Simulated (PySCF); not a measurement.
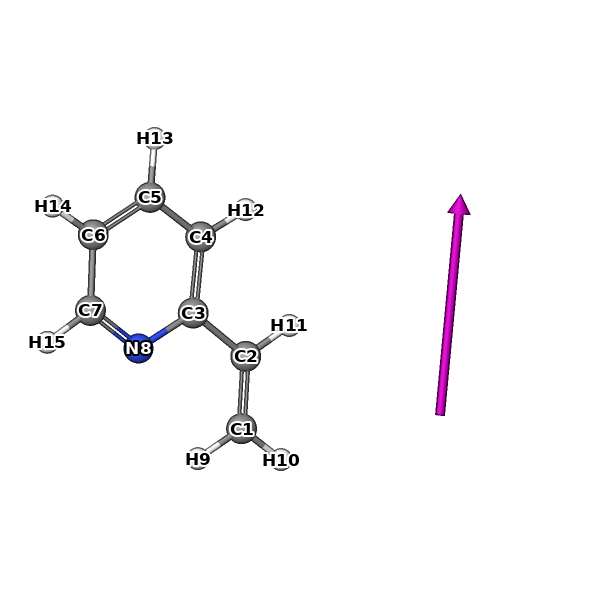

The arrow beside the molecule shows the direction of the dipole moment, from the negative to the positive end (its length means nothing). The computed structure is the end point of a GFN2-xTB optimisation. No frequency run is at hand to confirm it as a minimum. Method: CAM-B3LYP/def2-SVPD, gas phase (PySCF 2.14.0).

**How large is the dipole moment?**

1.88 D; it points from the side of H9, H10 to the side of H13 (the outermost atoms at the two ends).

The TDDFT CAM-B3LYP/def2-SVPD run behind this (15 atoms in its input) took 44 s (wall time) on one thread (processor not recorded).
